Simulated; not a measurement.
# CsC3: a trial structure relaxed

Aim: relax CsC3 from this start, BiF3 (D0_3) type (Fm-3m, No. 225), and see where it ends.

Method: DFT r2SCAN, scalar-relativistic, plane waves, PAW.

3 further runs of the same task are left out: 1 that didn't finish, 2 set aside as unsound or not needed.

### Step 1. The system as given

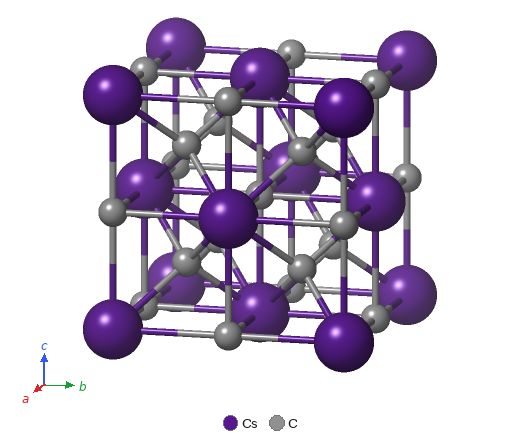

The starting structure, seen slightly off an axis (caesium purple, carbon grey). Atoms on the faces are drawn again on the opposite ones. The cell drawn here is the conventional one.

Structure file:

```
Cs C
1.0
     0.00000    3.38940    3.38940
     3.38940    0.00000    3.38940
     3.38940    3.38940    0.00000
Cs C
1 3
Cartesian
  0.0000 0.0000 0.0000
  3.3894 3.3894 3.3894
  1.6947 1.6947 1.6947
  5.0841 5.0841 5.0841
```

### Step 2. A first look at the start

input.yaml reads:

```yaml
crystal:
  lattice:
    - [0.0, 3.3894039972, 3.3894039972]
    - [3.3894039972, 0.0, 3.3894039972]
    - [3.3894039972, 3.3894039972, 0.0]
  atoms:
    - { symbol: Cs, position: [0.0, 0.0, 0.0] }
    - { symbol: C, position: [0.5, 0.5, 0.5] }
    - { symbol: C, position: [0.25, 0.25, 0.25] }
    - { symbol: C, position: [0.75, 0.75, 0.75] }
basis:
  ecutwfc: 500
kpoints:
  mp_grid: { grid: [6, 6, 6] }
hamiltonian:
  xc: r2scan
scf:
  occupations: { method: gaussian, width: 0.1 }
  lower_state_search: "off"
output:
  forces: true
  stress: true
  eigenvalues: true
```

Started as:

```console
> dft run input.yaml --threads 1 --pin off --max-ram 2560MiB --backend cpu --events-out ev --progress --plain --runs-dir out
```

Output, shortened:

```text
Warning: RAYON_NUM_THREADS=1 ignored (pool sized by the plan → 1); use --threads N
[...]
Pseudopotentials: kind: paw
Pseudopotential: Cs, paw, valence charge 9, recommended cutoff 500 eV (meta_gga), Cs.paw
Pseudopotential: C, paw, valence charge 4, recommended cutoff 500 eV (meta_gga), C.paw
Functional definition: r2SCAN
[...]
Crystal: 4 atoms, lattice volume = 77.875 Å³
Basis set: ecut = 500 eV, 1989 PW (Γ), exchange–correlation on 144×144×144 points (64 copies of the dense FFT grid, shifted against one another)
Bands: 15, of which v1, the nominal top of the filled ones, is band 11 counted from 1 (10 counted from 0)
Symmetry: 48 space group operations
Space group: Fm-3m (ITA 225), of the structure as read, at distance tolerance 4.3e-5 Å
k-points: 16 of 216
[...]
SCF iter   1: F=-6421.883582 eV  HF=-6422.791910 eV  |F-HF|=9.08e-1  |Δ(HF+E_count)|=         —  Δρ=2.58e-2  dr2=1.11e0  dr2_τ=4.43e-2  ethr=1.77e-3  ⟨swp⟩=5.8  Hψ=1354  notcnv=0
[...]
SCF iter  10: F=-6422.723321 eV  HF=-6422.723321 eV  |F-HF|=3.66e-10  |Δ(HF+E_count)|=   5.65e-9  Δρ=6.12e-7  dr2=5.15e-10  dr2_τ=3.87e-11  ethr=7.01e-11  ⟨swp⟩=2.0  Hψ=769  notcnv=0
[...]
SCF converged after 10 iterations
Free energy (F): -6422.723321 eV
[...]
E sigma→0 (E₀):  -6422.711766 eV
Entropy (-TS):   -0.023111 eV (-5.778 meV/atom)
Fermi energy:    4.667761 eV
[...]
--- Forces (eV/Å), atoms counted from 1 ---
  atom   1  Cs    -0.00000000     0.00000000    -0.00000000
  atom   2  C      0.00000000    -0.00000000    -0.00000000
  atom   3  C     -0.00000000    -0.00000000     0.00000000
  atom   4  C     -0.00000000     0.00000000     0.00000000
[...]
--- Stress (GPa, compression-positive) ---
       -7.180678      -0.000000       0.000000
       -0.000000      -7.180678       0.000000
        0.000000      -0.000000      -7.180678
  P = ⅓ Tr σ = -7.1807 GPa (-71.807 kbar)
--- Band table (eV; the first three rows and the last of 16) ---
  k-point 0: bands = ["-16.1494", "-5.9852", "-4.0300", "-2.8151", "-2.6040", "-2.6040", "-2.6040", "3.2277", "3.2277", "3.2277", "3.9989", "3.9989", "3.9989", "7.0137", "7.0137"]
[...]
```

Run time: 2.9 s. Hardware: 1 thread of Intel Xeon 6975P-C (Granite Rapids), shared host; peak memory 0.58 GiB.

Read-out: pressure -7.2 GPa, largest force 0.00 eV/Å, gap on this mesh none (metal). The gap decides the next run's mesh: 12×12×12 points.

### Step 3. Full relaxation

input.yaml reads:

```yaml
crystal:
  lattice:
    - [0.0, 3.3894039972, 3.3894039972]
    - [3.3894039972, 0.0, 3.3894039972]
    - [3.3894039972, 3.3894039972, 0.0]
  atoms:
    - { symbol: Cs, position: [0.0, 0.0, 0.0] }
    - { symbol: C, position: [0.5, 0.5, 0.5], spin: -1.51 }
    - { symbol: C, position: [0.25, 0.25, 0.25], spin: 1.44 }
    - { symbol: C, position: [0.75, 0.75, 0.75], spin: 1.44 }
basis:
  ecutwfc: 500
kpoints:
  mp_grid: { grid: [12, 12, 12] }
hamiltonian:
  xc: r2scan
scf:
  occupations: { method: gaussian, width: 0.1 }
output:
  forces: true
  stress: true
  eigenvalues: true
  populations: true
magnetization:
  spin_polarized: true
relax:
  adjacent_minimum: "off"
  f_tol: 0.01
  max_steps: 80
  cell: { stress_tol: 0.05 }
```

Started as:

```console
> dft run input.yaml --threads 1 --pin off --max-ram 2560MiB --backend cpu --events-out ev --progress --plain --runs-dir out
```

Output:

```text
Warning: RAYON_NUM_THREADS=1 ignored (pool sized by the plan → 1); use --threads N
Engine: dft, x86_64-unknown-linux-gnu
Pseudopotentials: kind: paw
Pseudopotential: Cs, paw, valence charge 9, recommended cutoff 500 eV (meta_gga), Cs.paw
Pseudopotential: C, paw, valence charge 4, recommended cutoff 500 eV (meta_gga), C.paw
Functional definition: r2SCAN
  parameter k0 = 0.174
  parameter k1 = 0.065
  parameter a1 = 4.9479
  exchange = r2scan_x(k0 = k0, k1 = k1, a1 = a1)
  correlation = r2scan_c
Crystal: 4 atoms, lattice volume = 77.875 Å³
Basis set: ecut = 500 eV, 1989 PW (Γ), exchange–correlation on 144×144×144 points (64 copies of the dense FFT grid, shifted against one another)
Bands: 17, of which v1, the nominal top of the filled ones, is band 11 counted from 1 (10 counted from 0)
Symmetry: 48 space group operations
Space group: Fm-3m (ITA 225), of the structure as read, at distance tolerance 4.3e-5 Å
Magnetic group: BNS 225.116 (UNI 1618), of the structure as read, at distance tolerance 4.3e-5 Å
k-points: 72 of 1728
Non-local potential: Cs, projectors of the file, l = 0: 3, l = 1: 2, l = 2: 2, l = 3: 2
Non-local potential: C, projectors of the file, l = 0: 2, l = 1: 2, l = 2: 1
PAW form: soft (Blöchl's): semilocal exchange-correlation on the pseudo side does not see the compensation charge
PAW frozen core: Cs, regenerated for the run's functional (the file was generated under x = pbe(κ = 0.804, μ = 0.2195149727645171), c = pbe(β = 0.06672455060314922))
PAW frozen core: C, regenerated for the run's functional (the file was generated under x = pbe(κ = 0.804, μ = 0.2195149727645171), c = pbe(β = 0.06672455060314922))
PAW one-centre angular grid: Cs, 302 points (default); XC on 160 Gauss nodes
PAW one-centre angular grid: C, 302 points (default); XC on 239 of its mesh's 2573 points in the sphere
Initial density: superposition of atomic densities (chi_scale 0.1, normalization cell, long waves kept (reshape's long-wave potential 0.00 eV rms))
Starting moments: Σ|m| = 4.39 μB on 3 of 4 sites
Initial wavefunctions: pseudopotential atomic-orbital guess
Functional: x = r2scan, c = r2scan; τ floored in thin density (d = 2e-4 eV/Å³)
SCF iter   1: F=—  HF=-6423.638567 eV  |F-HF|=—  |Δ(HF+E_count)|=         —  Δρ=1.91e-2 (↑1.28e-2 ↓1.91e-2)  dr2=1.16e0  dr2_τ=4.70e-2  dr2_m=3.61e-2  M=1.609 μB ∫|m|=4.020 μB  β_m=0.30  ethr=3.10e-3  ⟨swp⟩=6.7  Hψ=13611  notcnv=0
preconditioner: auto → Kerker (q_TF=auto, 2.193 Å⁻¹)  [metal: Δε(μ)=0.002 eV  Ē_g=8.766 eV  σ=0.100 eV  W_gap=0.01  n_scr=14 (ndim 8)  ℏωp=18.3 eV  f_vac=0.000  D(μ)=4.54/eV (n_scr^D=58)]
spin=Collinear: Kerker preconditioning applied to the charge; magnetization (m = ρ↑ − ρ↓) channel mixes plain (no charge-response kernel on spin).
SCF iter   2: F=—  HF=-6423.475213 eV  |F-HF|=—  |Δ(HF+E_count)|=   1.63e-1  Δρ=1.01e-2 (↑1.01e-2 ↓9.98e-3)  dr2=4.83e-1  dr2_τ=3.45e-3  dr2_m=1.06e-2  M=1.456 μB ∫|m|=4.105 μB  β_m=0.30  ethr=3.10e-3  ⟨swp⟩=2.0  Hψ=4323  notcnv=0  defer=70  κ⁻¹=1.0e0(r=1)
SCF iter   3: F=—  HF=-6423.354545 eV  |F-HF|=—  |Δ(HF+E_count)|=   1.21e-1  Δρ=5.89e-3 (↑5.71e-3 ↓5.89e-3)  dr2=1.52e-1  dr2_τ=6.87e-4  dr2_m=8.63e-3  M=1.439 μB ∫|m|=4.188 μB  β_m=1.00  ethr=2.30e-3  ⟨swp⟩=2.5  Hψ=3453  notcnv=0  defer=70  κ⁻¹=1.4e-1(r=2)
SCF iter   4: F=—  HF=-6423.293120 eV  |F-HF|=—  |Δ(HF+E_count)|=   6.14e-2  Δρ=3.65e-3 (↑3.65e-3 ↓2.84e-3)  dr2=1.46e-2  dr2_τ=1.29e-3  dr2_m=4.36e-3  M=1.457 μB ∫|m|=4.313 μB  β_m=1.00  ethr=7.25e-4  ⟨swp⟩=3.0  Hψ=5557  notcnv=0  defer=70  κ⁻¹=8.5e-4(r=3)
SCF iter   5: F=—  HF=-6423.296022 eV  |F-HF|=—  |Δ(HF+E_count)|=   2.90e-3  Δρ=2.12e-3 (↑6.91e-4 ↓2.12e-3)  dr2=4.31e-3  dr2_τ=2.00e-4  dr2_m=1.19e-3  M=1.432 μB ∫|m|=4.385 μB  β_m=1.00  ethr=6.94e-5  ⟨swp⟩=2.0  Hψ=3442  notcnv=0  defer=70  κ⁻¹=3.4e-5(r=4)
SCF iter   6: F=—  HF=-6423.305767 eV  |F-HF|=—  |Δ(HF+E_count)|=   9.75e-3  Δρ=1.04e-3 (↑6.63e-4 ↓1.04e-3)  dr2=6.34e-4  dr2_τ=5.87e-5  dr2_m=4.09e-4  M=1.448 μB ∫|m|=4.428 μB  β_m=1.00  ethr=2.05e-5  ⟨swp⟩=1.8  Hψ=2839  notcnv=0  defer=70  κ⁻¹=3.4e-5(r=5)
SCF iter   7: F=—  HF=-6423.312195 eV  |F-HF|=—  |Δ(HF+E_count)|=   6.43e-3  Δρ=5.16e-4 (↑5.16e-4 ↓5.00e-4)  dr2=3.12e-4  dr2_τ=2.45e-5  dr2_m=1.11e-4  M=1.469 μB ∫|m|=4.451 μB  β_m=1.20  ethr=3.02e-6  ⟨swp⟩=2.1  Hψ=3595  notcnv=0  defer=70
Mixer restart at iter 7: flushing history
spin-set hold released at iteration 7 (site moments contracting): the magnetisation degrees of freedom join the quasi-Newton model from the next iteration; the mixer history was flushed
SCF iter   8: F=—  HF=-6423.315939 eV  |F-HF|=—  |Δ(HF+E_count)|=   3.74e-3  Δρ=3.07e-4 (↑3.07e-4 ↓2.77e-4)  dr2=5.68e-5  dr2_τ=1.11e-5  dr2_m=3.97e-5  M=1.474 μB ∫|m|=4.472 μB  β_m=1.20  ethr=1.48e-6  ⟨swp⟩=2.5  Hψ=3647  notcnv=0  defer=70  κ⁻¹=1.0e0(r=1)
SCF iter   9: F=—  HF=-6423.318275 eV  |F-HF|=—  |Δ(HF+E_count)|=   2.34e-3  Δρ=2.87e-4 (↑1.51e-4 ↓2.87e-4)  dr2=9.37e-5  dr2_τ=5.30e-6  dr2_m=1.87e-5  M=1.472 μB ∫|m|=4.486 μB  β_m=1.20  ethr=2.70e-7  ⟨swp⟩=2.0  Hψ=3831  notcnv=0  defer=70  κ⁻¹=5.0e-2(r=2)
SCF iter  10: F=—  HF=-6423.318930 eV  |F-HF|=—  |Δ(HF+E_count)|=   6.55e-4  Δρ=1.74e-4 (↑1.70e-4 ↓1.74e-4)  dr2=4.52e-5  dr2_τ=2.74e-6  dr2_m=9.42e-6  M=1.472 μB ∫|m|=4.490 μB  β_m=1.20  ethr=2.70e-7  ⟨swp⟩=1.9  Hψ=3401  notcnv=0  defer=70  κ⁻¹=2.1e-2(r=3)
SCF iter  11: F=—  HF=-6423.320138 eV  |F-HF|=—  |Δ(HF+E_count)|=   1.21e-3  Δρ=1.44e-4 (↑1.44e-4 ↓8.83e-5)  dr2=3.64e-5  dr2_τ=8.15e-7  dr2_m=2.31e-6  M=1.476 μB ∫|m|=4.499 μB  β_m=1.20  ethr=2.15e-7  ⟨swp⟩=2.0  Hψ=3792  notcnv=0  defer=70  κ⁻¹=2.2e-3(r=4)
SCF iter  12: F=—  HF=-6423.320682 eV  |F-HF|=—  |Δ(HF+E_count)|=   5.44e-4  Δρ=1.29e-4 (↑5.47e-5 ↓1.29e-4)  dr2=2.56e-5  dr2_τ=7.34e-7  dr2_m=2.77e-6  M=1.477 μB ∫|m|=4.503 μB  β_m=1.20  ethr=1.73e-7  ⟨swp⟩=2.0  Hψ=3533  notcnv=0  defer=70  κ⁻¹=8.8e-4(r=5)
SCF iter  13: F=—  HF=-6423.320805 eV  |F-HF|=—  |Δ(HF+E_count)|=   1.23e-4  Δρ=1.79e-5 (↑1.28e-5 ↓1.79e-5)  dr2=3.16e-7  dr2_τ=2.05e-8  dr2_m=7.34e-8  M=1.479 μB ∫|m|=4.510 μB  β_m=1.20  ethr=1.22e-7  ⟨swp⟩=2.0  Hψ=3775  notcnv=0  defer=70  κ⁻¹=2.2e-4(r=6)
SCF iter  14: F=—  HF=-6423.320823 eV  |F-HF|=—  |Δ(HF+E_count)|=   1.81e-5  Δρ=1.67e-5 (↑9.35e-6 ↓1.67e-5)  dr2=2.65e-7  dr2_τ=1.89e-8  dr2_m=6.54e-8  M=1.479 μB ∫|m|=4.510 μB  β_m=1.20  ethr=4.76e-10  ⟨swp⟩=8.1  Hψ=12691  notcnv=0  κ⁻¹=2.5e-5(r=7)
SCF iter  15: F=—  HF=-6423.320843 eV  |F-HF|=—  |Δ(HF+E_count)|=   2.00e-5  Δρ=4.20e-6 (↑2.37e-6 ↓4.20e-6)  dr2=2.55e-8  dr2_τ=9.20e-10  dr2_m=3.94e-9  M=1.478 μB ∫|m|=4.508 μB  β_m=1.20  ethr=4.76e-10  ⟨swp⟩=3.7  Hψ=10372  notcnv=0  κ⁻¹=8.6e-6(r=8)
SCF iter  16: F=—  HF=-6423.320843 eV  |F-HF|=—  |Δ(HF+E_count)|=   1.07e-7  Δρ=1.37e-6 (↑1.37e-6 ↓1.17e-6)  dr2=3.92e-9  dr2_τ=1.11e-10  dr2_m=3.05e-10  M=1.478 μB ∫|m|=4.508 μB  β_m=1.20  ethr=1.21e-10  ⟨swp⟩=3.4  Hψ=6791  notcnv=0  κ⁻¹=9.7e-6(r=8)
SCF iter  17: F=-6423.320844 eV  HF=-6423.320843 eV  |F-HF|=1.39e-7  |Δ(HF+E_count)|=   6.43e-7  Δρ=7.02e-7 (↑7.02e-7 ↓6.65e-7)  dr2=8.93e-10  dr2_τ=4.41e-11  dr2_m=4.05e-11  M=1.479 μB ∫|m|=4.508 μB  ethr=1.87e-11  ⟨swp⟩=5.0  Hψ=10070  notcnv=0
SCF 1 converged in 17 iterations: F = -6423.320844 eV  dr2 = 8.93e-10
relax step   1: F+E_penalty+E_count = -6423.32084362 eV  Δ(F+E_penalty+E_count) = +0.000e0 eV  max|allowed force component| = 3.238e-17 eV/Å  Δτ_max = 0.0000 Å  P = -0.896 GPa  Ω = 77.875 Å³  (17 SCF iters, dr2 threshold 1.00e-7 eV, accepted)
[... 18 lines left out ...]
relax step   2: F+E_penalty+E_count = -6423.33231626 eV  Δ(F+E_penalty+E_count) = -1.147e-2 eV  max|allowed force component| = 1.457e-16 eV/Å  Δτ_max = 0.0000 Å  P = -0.330 GPa  Ω = 74.996 Å³  energy of the carried Pulay correction = +3.031e-4 eV  (9 SCF iters, dr2 threshold 4.00e-7 eV, accepted)
[... 14 lines left out ...]
relax step   3: F+E_penalty+E_count = -6423.33402953 eV  Δ(F+E_penalty+E_count) = -1.713e-3 eV  max|allowed force component| = 2.244e-16 eV/Å  Δτ_max = 0.0000 Å  P = +0.011 GPa  Ω = 73.414 Å³  energy of the carried Pulay correction = +4.745e-4 eV  (8 SCF iters, dr2 threshold 2.72e-7 eV, accepted)
[... 15 lines left out ...]
relax step   4: F+E_penalty+E_count = -6423.33355990 eV  Δ(F+E_penalty+E_count) = +4.696e-4 eV  max|allowed force component| = 1.827e-16 eV/Å  Δτ_max = 0.0000 Å  P = +0.013 GPa  Ω = 73.414 Å³  stress off target by 1.30e-2 GPa  SCF on the basis re-selected at this cell (its energy is not comparable with the rows above)  (9 SCF iters)
basis re-selected at this cell: Δ(F+E_penalty+E_count) = +4.696e-4 eV, ΔP = +0.002 GPa vs the last step (what re-selecting the basis moved, of the pressure what is left beyond the Pulay correction that the steps carried, after the strain that the cell walked since its last selection, with what the two solves' SCF thresholds leave and, on support functions, any second-order correction that the steps lacked; it is no measure of the basis error at this ecutwfc). This SCF's stress stands 1.30e-2 GPa from its target on what of the cell is left free (relax.cell.stress_tol is 5.00e-2 GPa) and its largest allowed force component is 1.83e-16 eV/Å (relax.f_tol is 1.00e-2 eV/Å): within both
SCF converged after 9 iterations
Stability not checked: this state was not tested for a lower state beside it, because the mixer in use, unlike msr1, does not test its closes by its own steps (another_mixer; see scf.mixing.algorithm and scf.lower_state_search)
Magnetization: 1.3866 μB (11.1933 up, 9.8067 down)
Absolute magnetization: 4.2280 μB (∫|ρ↑−ρ↓|, with the PAW one-centre terms)
Spin contamination: 1.0341 ħ² per cell (⟨S²⟩ above its minimum at these occupations)
Per-site moments (μB) at R_I (Å): [(0.06017006227962261, 1.1872371544170823), (-1.2858312399222624, 1.187237154417082), (1.2269261685937662, 1.1872371544170823), (1.2269261685937662, 1.187237154417082)]
Free energy (F): -6423.333560 eV
Harris-Foulkes:  -6423.333560 eV  (|F-HF|=4.09e-11)
Internal energy: -6423.311590 eV  (E = F + TS)
E sigma→0 (E₀):  -6423.322575 eV
Entropy (-TS):   -0.021970 eV (-5.493 meV/atom)
Fermi energy:    4.951064 eV
--- Per-component energies (eV) ---
  E_band       = -37.938552
  E_kinetic    = 368.727733
  E_local      = -370.868600  (includes V_loc(G=0)·N_el)
  E_nonlocal   = 115.273801
  E_hartree    = 91.042257
  E_xc         = -292.933881
  E_vxc        = -317.092489  (∫ρ·V_xc dr)
  E_paw        = -5390.430148  (= ΣΔE_a)
  E_vpaw       = -32.591900  (= ΣTr[D̂ρ^β])
  E_aug_tail   = 0.000002  (compensation charges beyond the density's cutoff)
  E_vtau       = 16.528345  (kinetic-family band-sum trace: ∫τ·v_τ [+ j·A + Jᵃ·Aᵃ] dr)
  E_ewald      = -944.098311
  E_core_change = -0.024442  (= ΣΔE_core)
  E_smearing   = -0.021970  (= −TS)
  E_closure    = -0.000000  (closes the sum)
  Σ components = -6423.333560   (vs F -6423.333560, Δ=0.00e0)
--- Forces (eV/Å), atoms counted from 1 ---
  atom   1  Cs    -0.00000000     0.00000000     0.00000000
  atom   2  C      0.00000000    -0.00000000    -0.00000000
  atom   3  C      0.00000000     0.00000000     0.00000000
  atom   4  C      0.00000000    -0.00000000    -0.00000000
  max |Σ_I F_I| component: 2.78e-17 eV/Å
--- Stress (GPa, compression-positive) ---
        0.013024      -0.000000      -0.000000
       -0.000000       0.013024       0.000000
       -0.000000      -0.000000       0.013024
  P = ⅓ Tr σ = 0.0130 GPa (0.130 kbar)
--- Band table (eV; the first three rows and the last of 144) ---
  k-point 0 ↑: bands = ["-15.7492", "-5.7995", "-4.4372", "-2.1740", "-2.1740", "-2.1740", "-0.8251", "2.8558", "2.8558", "2.8558", "4.6509", "4.6509", "4.6509", "8.4738", "8.4738", "8.4738", "11.9594"]
  k-point 1 ↑: bands = ["-15.7396", "-5.8524", "-4.4762", "-2.1918", "-2.1918", "-2.1169", "-0.8837", "2.8930", "2.8930", "2.9604", "4.6375", "4.6375", "4.8043", "8.3442", "8.4416", "8.4416", "12.1384"]
  k-point 2 ↑: bands = ["-15.7133", "-5.9827", "-4.6036", "-2.2387", "-2.2387", "-1.9391", "-1.0300", "2.9796", "2.9796", "3.2927", "4.6266", "4.6266", "5.0894", "8.0934", "8.3549", "8.3549", "12.6374"]
  k-point 71 ↓: bands = ["-15.4888", "-4.9094", "-4.2710", "-4.2710", "-2.0696", "-0.4210", "-0.4210", "3.1748", "4.8466", "4.8466", "7.1019", "7.5664", "7.7487", "7.8019", "7.8261", "7.8261", "14.4769"]
--- Relaxed structure (3 steps of the walk, 3 accepted, 1 SCFs on fresh bases) ---
  F+E_penalty+E_count = -6423.33355990 eV   max|allowed force component| = 1.827e-16 eV/Å   (the final SCF, on the basis selected at the relaxed cell)
  cell:  # Å, volume = 73.4140 Å³
    - [8.025210951810555e-34, 3.3234021367012256, 3.3234021367012256]
    - [3.3234021367012256, 1.7451649212667398e-33, 3.3234021367012256]
    - [3.3234021367012256, 3.3234021367012256, -1.0955049870725519e-33]
  atoms:
    - { symbol: Cs, position: [1.4104898251980598e-33, -1.705254379519769e-33, -1.050616634379587e-33] }
    - { symbol: C, position: [0.5, 0.5, 0.5] }
    - { symbol: C, position: [0.25, 0.25, 0.25] }
    - { symbol: C, position: [0.75, 0.75, 0.75] }
--- Löwdin populations: 4 sites ---
  site symbol       q [e]    m [muB]
     0     Cs      7.9645     0.0236
     1      C      4.3058    -1.5633
     2      C      4.3080     1.4515
     3      C      4.3080     1.4515
  spilling = 0.005411 (of n_electrons = 21.000000)
```

Run time: 60 s. Hardware: 1 thread of Intel Xeon 6975P-C (Granite Rapids), shared host; peak memory 0.78 GiB.

Step by step:

```csv
step,E - E(step 1) (eV/cell),largest force component (eV/Å),pressure (GPa),volume (Å³)
1,0.0000,0.0000,-0.90,77.88
2,-0.0115,0.0000,-0.33,75.00
3,-0.0132,0.0000,0.01,73.41
4,-0.0127,0.0000,0.01,73.41
```

Step 1 is the start. Step 4 repeats the geometry before it on a plane-wave basis chosen anew for that cell, so its energy need not be comparable with the rows above.

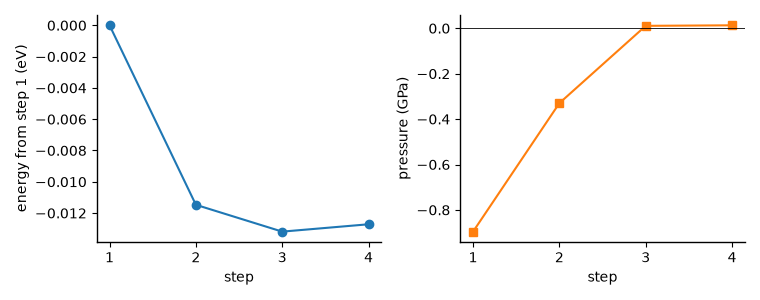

Energy and pressure along the relaxation.

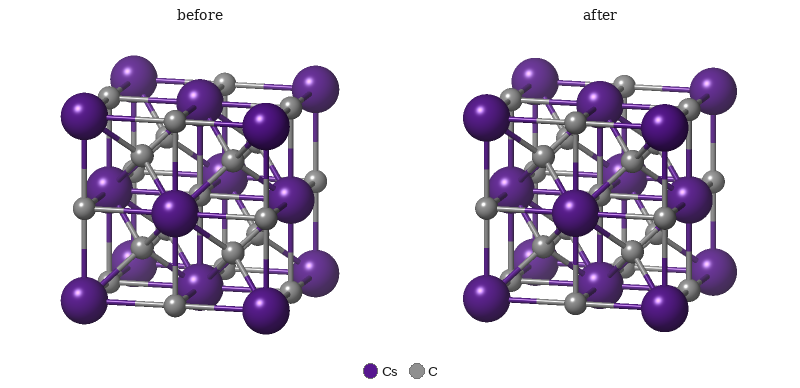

Before and after, at one scale.

Lengths and angles in the start's conventional setting:

|  | before | after | change |
| --- | --- | --- | --- |
| a (Å) | 6.779 | 6.647 | -1.9 % |
| b (Å) | 6.779 | 6.647 | -1.9 % |
| c (Å) | 6.779 | 6.647 | -1.9 % |
| volume (Å³/atom) | 19.47 | 18.35 | -5.7 % |
| shortest distance (Å) | 2.935 | 2.878 | -1.9 % |
| space group (0.01 Å) | Fm-3m | Fm-3m | same |

Forces and stress were held to the start's 48 operations: a distortion of lower symmetry was not tested.

Per atom:

| atom | moment in the atom's sphere (μB) | Löwdin electrons |
| --- | --- | --- |
| Cs1 | 0.06 | 7.96 |
| C2 | -1.29 | 4.31 |
| C3 | 1.23 | 4.31 |
| C4 | 1.23 | 4.31 |

### Step 4. Results

Formation energies count from the elements, computed with the same settings in runs not shown here.

```
                          quantity                                                                      value
               cell (conventional)  a = 6.647 Å, b = 6.647 Å, c = 6.647 Å, α = 90.00°, β = 90.00°, γ = 90.00°
                       space group                                                            Fm-3m (No. 225)
                            volume                                                              18.35 Å³/atom
                   gap on the mesh                                                               none (metal)
formation energy from the elements                                                             +4.402 eV/atom
                    largest moment                                                                    1.29 μB
```

In words: The space group stayed Fm-3m, and from the first guess the volume went from 19.47 to 18.35 Å³/atom. The formation energy of +4.40 eV/atom is positive, so the elements lie lower than this structure; another structure of the compound can lie lower. Other magnetic orders or occupations could lie lower; they were not searched in full.
